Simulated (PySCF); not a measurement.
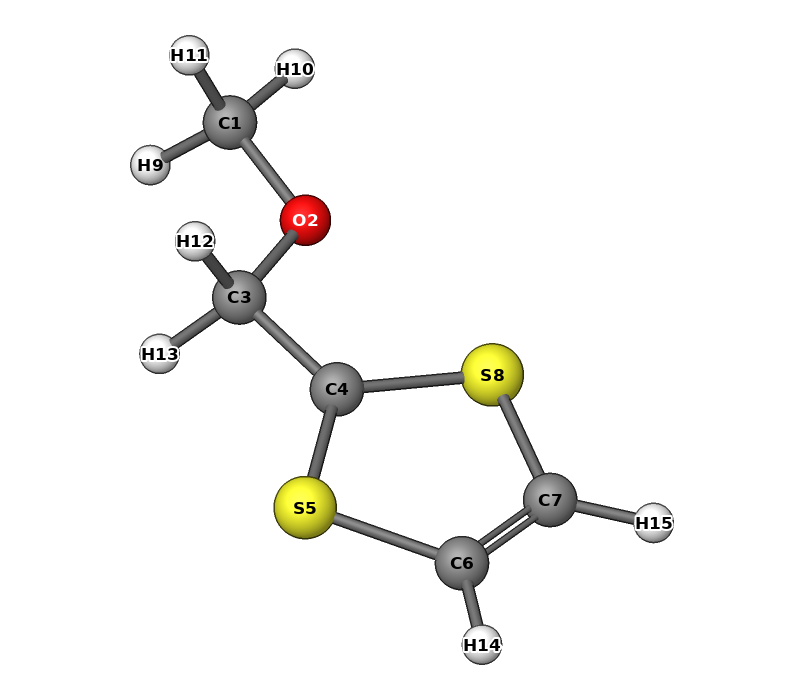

The questions are on Hirshfeld charges. Charge +1, singlet. The geometry was computed by an optimisation with PBE0-D3(BJ)/def2-SVP. No frequency run is at hand to confirm it as a minimum. Method: PBE0/pcSseg-1 in cyclohexane (IEF-PCM) (PySCF 2.14.0).

**Which atom carries the highest charge (most positive or least negative)?**

S5, S8 (0.30 e).

**And the lowest?**

O2 (−0.13 e).

Give the Hirshfeld charges atom by atom.

```csv
atom,value (e)
C1,−0.02
O2,−0.13
C3,0.02
C4,0.03
S5,0.30
C6,−0.02
C7,−0.03
S8,0.30
H9,0.06
H10,0.07
H11,0.06
H12,0.07
H13,0.07
H14,0.11
H15,0.11
```

Cost: the PBE0/pcSseg-1 NMR shielding run behind this (15 atoms in its input) needed 70 s (wall time) on one thread (processor not recorded).
